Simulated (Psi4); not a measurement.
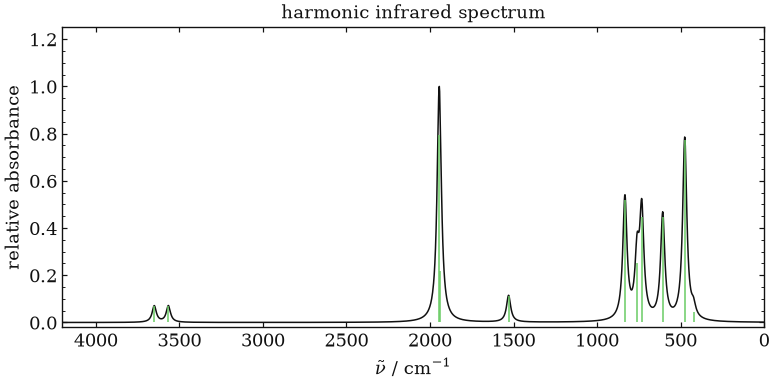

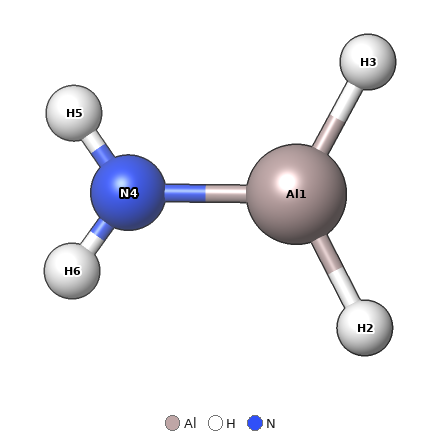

Infrared spectrum of AlNH₄ (AlH2(NH2)), SMILES [H][Al]([H])[NH2], singlet. Unscaled harmonic wavenumbers and double-harmonic intensities, B3LYP/def2-SVP (dispersion D3(BJ)), Psi4 1.11, at a geometry relaxed at this level, isolated molecule. Lorentzian lines of 30 cm⁻¹ full width. Close modes add up in the curve.

Which is the highest mode?

3650.5 cm⁻¹ (23.2 km/mol).

List the modes.

```
  cm⁻¹  km/mol
 422.6    15.1
 475.3   258.7
 496.6     0.0
 607.2   149.7
 732.5   149.5
 760.5    84.4
 833.4   173.3
1529.6    37.9
1941.2    73.4
1945.6   265.7
3565.9    23.3
3650.5    23.2
```

Known limits of this run: double-zeta basis.

The Psi4 run behind this (6 atoms in its input) needed 1.7 min of wall time on one thread of Intel Xeon at 2.6 GHz (Ice Lake). The host was shared, so the time is rough.
